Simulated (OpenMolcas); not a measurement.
# A workflow on SiH3O (SMILES O[SiH2])

Aim: the energy (ROHF/STO-3G), then a single-point energy (CASSCF(3,3)/STO-3G), then a single-point energy (CASPT2(3,3)/STO-3G), then a single-point energy (SC-NEVPT2(3,3)/STO-3G), then the energy (MRCI(3,3)/STO-3G) of SiH3O. 

The results are computed with OpenMolcas 26.06.

1 further run of the same task is left out (set aside as unsound or not needed).

**1. The system as given**

SiH3O: 5 atoms, total charge 0, spin state doublet. As SMILES, `O[SiH2]`. The Si2–H4 distance was set to 3.646 Å, away from the relaxed value. At this shape a bond of the SMILES string is far longer than usual.

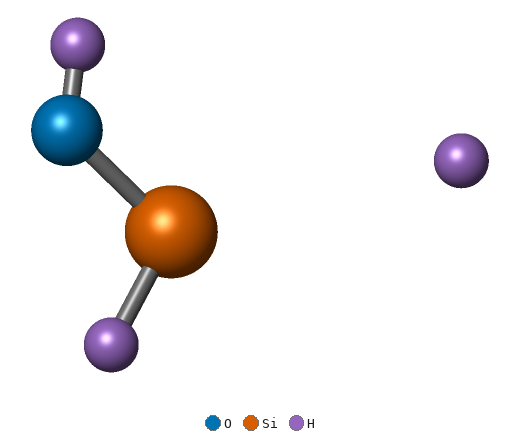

Viewed from a chosen angle; oxygen blue, silicon orange, hydrogen purple.

**2. A single-point energy at ROHF/STO-3G (run 1)**

File step1.input:

```
* H3OSi Hartree-Fock
&GATEWAY
BASLIB=$CurrDir
COORD
5
angstrom
O        2.427412       0.459524       1.498681
Si       1.872032       1.235234       0.166281
H        2.595792      -0.477376       1.515021
H       -1.244820      -0.253580      -1.000760
H        1.829992       2.609324       0.621661
BASIS=STO-3G
GROUP=NoSym
&SEWARD
&SCF
UHF
SPIN=2
SCRAMBLE=0.25
PRORBITALS=1 1
&RASSCF
FILEORB=$Project.UnaOrb
SPIN=2
NACTEL=1 0 0
INACTIVE=12
RAS2=1
OUTORBITALS=Canonical
ORBLISTING=Nothing
```

The basis set STO-3G is read from a file made from the Basis Set Exchange's data (not shown).

On the command line:

```sh
$ export MOLCAS_MEM=1860
$ pymolcas step1.input > step1.log
```

What it wrote (excerpt; [...] marks lines left out):

```text
--- Start Module: gateway ---
[...]
--- Stop Module: gateway /rc=_RC_ALL_IS_WELL_ ---
[...]
      Basis functions           17
[...]
--- Start Module: scf ---
[...]
       Convergence after  17 Iterations
[...]
::    Total SCF energy                               -361.0140960227
[...]
      Total spin, S                                     0.5002613182
[...]
--- Stop Module: scf /rc=_RC_ALL_IS_WELL_ ---
--- Start Module: rasscf ---
[...]
      Number of active orbitals                  1
[...]
      Spin quantum number                      0.5
[...]
      Active orbitals                            1
[...]
      Number of CSFs                             1
[...]
      Number of root(s) required                 1
[...]
      Convergence after  4 iterations
[...]
      printout of CI-coefficients larger than  0.05 for root  1
      energy=    -361.014092
      conf/sym  1     Coeff  Weight
             1  u   1.00000 1.00000
      Natural orbitals and occupation numbers for root  1
      sym 1:   1.000000
      ************************************************************************************************************************
      *                                                    Final results                                                     *
[...]
::    RASSCF root number  1 Total energy:   -361.01409235
[...]
      Total electronic charge=   25.000000
      Total            charge=   -0.000000
[...]
      Dipole Moment (debye):
      Origin of the operator (angstrom)=    2.0088    0.9320    0.6334
                   X=  6.1715E-02               Y= -9.9434E-01               Z= -3.6338E-01           Total=  1.0605E+00
      Quadrupole Moment (debye*angstrom):
[...]
--- Stop Module: rasscf /rc=_RC_ALL_IS_WELL_ ---
[...]
```

Run time: 2.3 s. Hardware: 1 thread of Arm Neoverse V1, shared host; peak memory 0.37 GiB.

**3. A single-point energy at CASSCF(3,3)/STO-3G (run 2)**

File step2.input:

```
&GATEWAY
BasLib=$CurrDir
Coord
5
angstrom
O        2.427412       0.459524       1.498681
Si       1.872032       1.235234       0.166281
H        2.595792      -0.477376       1.515021
H       -1.244820      -0.253580      -1.000760
H        1.829992       2.609324       0.621661
Basis=STO-3G
Group=NoSym
&SEWARD
&RASSCF
FileOrb=$CurrDir/step1.RasOrb
Spin=2
Nactel=3 0 0
Inactive=11
Ras2=3
OrbListing=Nothing
OrbAppear=Compact
```

The basis set STO-3G is read from a file made from the Basis Set Exchange's data (not shown).

On the command line:

```sh
$ export MOLCAS_MEM=1860
$ pymolcas step2.input > step2.log
```

What it wrote (excerpt; [...] marks lines left out):

```text
--- Start Module: gateway ---
[...]
--- Stop Module: gateway /rc=_RC_ALL_IS_WELL_ ---
--- Start Module: seward ---
[...]
      Basis functions           17
--- Stop Module: seward /rc=_RC_ALL_IS_WELL_ ---
--- Start Module: rasscf ---
[...]
      Number of active orbitals                  3
[...]
      Spin quantum number                      0.5
[...]
      Active orbitals                            3
[...]
      Number of CSFs                             8
[...]
      Number of root(s) required                 1
[...]
      Convergence after 26 iterations
[...]
      printout of CI-coefficients larger than  0.05 for root  1
      energy=    -361.024418
      conf/sym  111     Coeff  Weight
             1  2u0   0.99109 0.98227
             8  0u2   0.13300 0.01769
      Natural orbitals and occupation numbers for root  1
      sym 1:   1.964559   0.999999   0.035442
      ************************************************************************************************************************
      *                                                    Final results                                                     *
[...]
::    RASSCF root number  1 Total energy:   -361.02441769
[...]
      Total electronic charge=   25.000000
      Total            charge=   -0.000000
[...]
      Dipole Moment (debye):
      Origin of the operator (angstrom)=    2.0088    0.9320    0.6334
                   X=  6.7827E-02               Y= -1.0066E+00               Z= -5.0286E-01           Total=  1.1272E+00
      Quadrupole Moment (debye*angstrom):
[...]
--- Stop Module: rasscf /rc=_RC_ALL_IS_WELL_ ---
[...]
```

Wall time 2.1 s (1 thread of Arm Neoverse V1, shared host); peak memory 0.37 GiB.

**4. The energy at CASPT2(3,3)/STO-3G (run 3)**

File step3.input:

```
>>> EXPORT MOLCAS_PRINT=2

&GATEWAY
  BasLib=$CurrDir
  Coord
  5
  angstrom
  O        2.427412       0.459524       1.498681
  Si       1.872032       1.235234       0.166281
  H        2.595792      -0.477376       1.515021
  H       -1.244820      -0.253580      -1.000760
  H        1.829992       2.609324       0.621661
  Basis=STO-3G
  Group=NoSym

&SEWARD

&RASSCF
  FileOrb=$CurrDir/step2.RasOrb
  Spin=2
  Nactel=3 0 0
  Inactive=11
  Ras2=3
  OrbListing=Nothing
  OrbAppear=Compact

&CASPT2
  Imaginary=0.1
  Frozen=6
```

The basis set STO-3G is read from a file made from the Basis Set Exchange's data (not shown).

On the command line:

```sh
$ export MOLCAS_MEM=1860
$ pymolcas step3.input > step3.log
```

What it wrote (excerpt; [...] marks lines left out):

```text
--- Start Module: gateway ---
[...]
--- Stop Module: gateway /rc=_RC_ALL_IS_WELL_ ---
[...]
      Basis functions           17
[...]
--- Start Module: rasscf ---
[...]
      Number of active orbitals                  3
[...]
      Spin quantum number                      0.5
[...]
      Active orbitals                            3
[...]
      Number of CSFs                             8
[...]
      Number of root(s) required                 1
[...]
      Convergence after  4 iterations
[...]
      printout of CI-coefficients larger than  0.05 for root  1
      energy=    -361.024418
      conf/sym  111     Coeff  Weight
             1  2u0   0.99109 0.98227
             8  0u2   0.13299 0.01769
      Natural orbitals and occupation numbers for root  1
      sym 1:   1.964559   0.999999   0.035442
      ************************************************************************************************************************
      *                                                    Final results                                                     *
[...]
::    RASSCF root number  1 Total energy:   -361.02441769
[...]
      Total electronic charge=   25.000000
      Total            charge=   -0.000000
[...]
      Dipole Moment (debye):
      Origin of the operator (angstrom)=    2.0088    0.9320    0.6334
                   X=  6.7858E-02               Y= -1.0066E+00               Z= -5.0280E-01           Total=  1.1272E+00
      Quadrupole Moment (debye*angstrom):
[...]
--- Stop Module: rasscf /rc=_RC_ALL_IS_WELL_ ---
--- Start Module: caspt2 ---
[...]
 ###    WARNING: User changed nr of frozen orbitals.                         ###
 ###############################################################################
[...]
      E2 (Variational):          -0.0632312659
      Total energy:            -361.0876489574
[...]
      Reference weight:           0.97045
[...]
::    CASPT2 Root  1     Total energy:   -361.08764896
[...]
--- Stop Module: caspt2 /rc=_RC_ALL_IS_WELL_ ---
[...]
```

Wall time 1.8 s (1 thread of Arm Neoverse V1, shared host); peak memory 0.37 GiB.

**5. The energy at SC-NEVPT2(3,3)/STO-3G (run 4)**

File step4.inp:

```
* H3OSi NEVPT2

&GATEWAY
 BasLib
 $CurrDir
 Coord
 5
 angstrom
 O        2.427412       0.459524       1.498681
 Si       1.872032       1.235234       0.166281
 H        2.595792      -0.477376       1.515021
 H       -1.244820      -0.253580      -1.000760
 H        1.829992       2.609324       0.621661
 Basis
 STO-3G
 Group
 NoSym

&SEWARD

&RASSCF
 FileOrb
 $CurrDir/step2.RasOrb
 Spin
 2
 Nactel
 3 0 0
 Inactive
 11
 Ras2
 3
 OrbListing
 Nothing
 OrbAppear
 Compact

&CASPT2
 SC-NEVPT2
 Frozen
 6
```

The basis set STO-3G is read from a file made from the Basis Set Exchange's data (not shown).

On the command line:

```sh
$ export MOLCAS_MEM=1860
$ pymolcas step4.inp > step4.log
```

What it wrote (excerpt; [...] marks lines left out):

```text
--- Start Module: gateway ---
[...]
--- Stop Module: gateway /rc=_RC_ALL_IS_WELL_ ---
[...]
      Basis functions           17
[...]
--- Start Module: rasscf ---
[...]
      Number of active orbitals                  3
[...]
      Spin quantum number                      0.5
[...]
      Active orbitals                            3
[...]
      Number of CSFs                             8
[...]
      Number of root(s) required                 1
[...]
      Convergence after  4 iterations
[...]
      printout of CI-coefficients larger than  0.05 for root  1
      energy=    -361.024418
      conf/sym  111     Coeff  Weight
             1  2u0   0.99109 0.98227
             8  0u2   0.13299 0.01769
      Natural orbitals and occupation numbers for root  1
      sym 1:   1.964559   0.999999   0.035442
      ************************************************************************************************************************
      *                                                    Final results                                                     *
[...]
::    RASSCF root number  1 Total energy:   -361.02441769
[...]
      Total electronic charge=   25.000000
      Total            charge=   -0.000000
[...]
      Dipole Moment (debye):
      Origin of the operator (angstrom)=    2.0088    0.9320    0.6334
                   X=  6.7858E-02               Y= -1.0066E+00               Z= -5.0280E-01           Total=  1.1272E+00
      Quadrupole Moment (debye*angstrom):
[...]
--- Stop Module: rasscf /rc=_RC_ALL_IS_WELL_ ---
--- Start Module: caspt2 ---
[...]
 ###    WARNING: User changed nr of frozen orbitals.                         ###
 ###############################################################################
[...]
      E2 (Variational):          -0.0611628814
[...]
      E2 (Variational):          -0.0611500346
      Total energy:            -361.0855677261
[...]
      Reference weight:           0.97249
[...]
::    SC-NEVPT2 Root  1     Total energy:   -361.08556773
[...]
--- Stop Module: caspt2 /rc=_RC_ALL_IS_WELL_ ---
[...]
```

It took 1.8 s on 1 thread of Arm Neoverse V1, shared host; peak memory 0.37 GiB.

**6. A single-point energy at MRCI(3,3)/STO-3G (run 5)**

File step5.inp:

```
* H3OSi MRCI
>>> EXPORT MOLCAS_PRINT=2

&gateway
 baslib=$CurrDir
 coord
 5
 angstrom
 O        2.427412       0.459524       1.498681
 Si       1.872032       1.235234       0.166281
 H        2.595792      -0.477376       1.515021
 H       -1.244820      -0.253580      -1.000760
 H        1.829992       2.609324       0.621661
 basis=STO-3G
 group=NoSym

&seward

&rasscf
 fileorb=$CurrDir/step2.RasOrb
 spin=2
 nactel=3 0 0
 inactive=11
 ras2=3
 orblisting=Nothing
 orbappear=Compact

&motra
 lumorb
 frozen=6

&guga
 electrons=13
 spin=2
 inactive=5
 active=3
 ciall=1

&mrci
 sdci
```

The basis set STO-3G is read from a file made from the Basis Set Exchange's data (not shown).

On the command line:

```sh
$ export MOLCAS_MEM=1860
$ pymolcas step5.inp > step5.log
```

What it wrote (excerpt; [...] marks lines left out):

```text
--- Start Module: gateway ---
[...]
--- Stop Module: gateway /rc=_RC_ALL_IS_WELL_ ---
[...]
      Basis functions           17
[...]
      Number of active orbitals                  3
[...]
      Spin quantum number                      0.5
[...]
      Active orbitals                            3
[...]
      Number of CSFs                             8
[...]
      Number of root(s) required                 1
[...]
      Convergence after  4 iterations
[...]
      printout of CI-coefficients larger than  0.05 for root  1
      energy=    -361.024418
      conf/sym  111     Coeff  Weight
             1  2u0   0.99109 0.98227
             8  0u2   0.13299 0.01769
      Natural orbitals and occupation numbers for root  1
      sym 1:   1.964559   0.999999   0.035442
      ************************************************************************************************************************
      *                                                    Final results                                                     *
[...]
::    RASSCF root number  1 Total energy:   -361.02441769
[...]
      Dipole Moment (debye):
      Origin of the operator (angstrom)=    2.0088    0.9320    0.6334
                   X=  6.7858E-02               Y= -1.0066E+00               Z= -5.0280E-01           Total=  1.1272E+00
      Quadrupole Moment (debye*angstrom):
[...]
      *** WARNING: Default frozen orbitals is overwritten by user input.
      *** Default values:   3
[...]
--- Start Module: guga ---
[...]
--- Stop Module: guga /rc=_RC_ALL_IS_WELL_ ---
--- Start Module: mrci ---
[...]
       (But an ACPF correction will be computed)
       USE THE DEFAULT ACPF G-VALUE GFAC=  0.15384615384615385
[...]
                      CI ENERGY:  -361.10434689
[...]
                ACPF CORRECTION:    -0.00418769
[...]
      Total electronic charge=   25.000000
      Total            charge=    0.000000
[...]
     ACPF CORRECTION:     -0.00418769
[...]
  CI State   1     Total energy:   -361.10434689     QDav:     -0.00499669     QACPF:     -0.00418769
[...]
--- Stop Module: mrci /rc=_RC_ALL_IS_WELL_ ---
[...]
```

It took 2 s on 1 thread of Arm Neoverse V1, shared host; peak memory 0.37 GiB.

**7. Summary of results**

| quantity | value |
| --- | --- |
| run 1, ROHF/STO-3G: total energy | -361.01409 Eh |
| run 1, ROHF/STO-3G: dipole moment | 1.06 D |
| run 2, CASSCF(3,3)/STO-3G: total energy | -361.02442 Eh |
| run 2, CASSCF(3,3)/STO-3G: dipole moment (CASSCF density) | 1.13 D |
| run 3, CASPT2(3,3)/STO-3G: total energy | -361.08765 Eh |
| run 3, CASPT2(3,3)/STO-3G: dipole moment (CASSCF density) | 1.13 D |
| run 4, SC-NEVPT2(3,3)/STO-3G: total energy | -361.08557 Eh |
| run 4, SC-NEVPT2(3,3)/STO-3G: dipole moment (CASSCF density) | 1.13 D |
| run 5, MRCI(3,3)/STO-3G: total energy | -361.10435 Eh |
| run 5, MRCI(3,3)/STO-3G: dipole moment (CASSCF density) | 1.13 D |

In words: Mulliken charges (run 2, CASSCF(3,3)/STO-3G) run from -0.51 on O1 to +0.56 on Si2; they depend strongly on the basis. Mulliken charges (run 3, CASPT2(3,3)/STO-3G) of the CASSCF density run from -0.51 on O1 to +0.56 on Si2. Mulliken charges (run 4, SC-NEVPT2(3,3)/STO-3G) of the CASSCF density run from -0.51 on O1 to +0.56 on Si2; they depend strongly on the basis.
